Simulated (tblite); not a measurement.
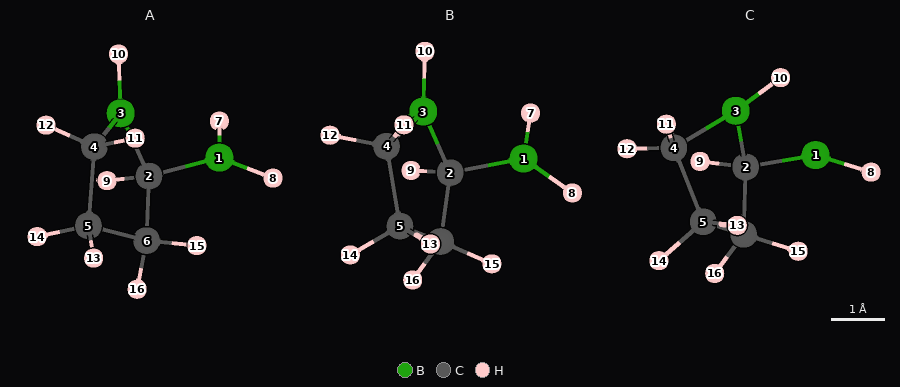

3 geometries from one relaxation of C₄H₁₀B₂, in shuffled order. A ball-and-stick model, seen from a free direction.

Level of theory: GFN2-xTB geometry optimisation, gas phase in tblite 0.8.0. 

> Put them in the order of the run, from the start to the converged end.

C, B, A. They are steps 0, 54, 124, at +0.998 eV, +0.129 eV relative to the last. After 124 geometry steps the energy has fallen by 0.998 eV. H10 moves most after the best rigid fit: 1.71 Å. Largest moves by element: H 1.71 Å, C 0.44 Å, B 0.43 Å. Near-neighbour distances that change, for instance: C2–C6 1.504 → 1.542 Å, B3–C4 1.610 → 1.573 Å, C5–H13 1.119 → 1.091 Å, C5–C6 1.502 → 1.530 Å. Bond angles that change, for instance: B3–C4–H12 107.8° → 116.7°, H11–C4–H12 114.5° → 106.0°, C2–B3–C4 100.2° → 106.8°. Cost: 0.69 s on 1 thread of Arm Neoverse V1 (shared host).
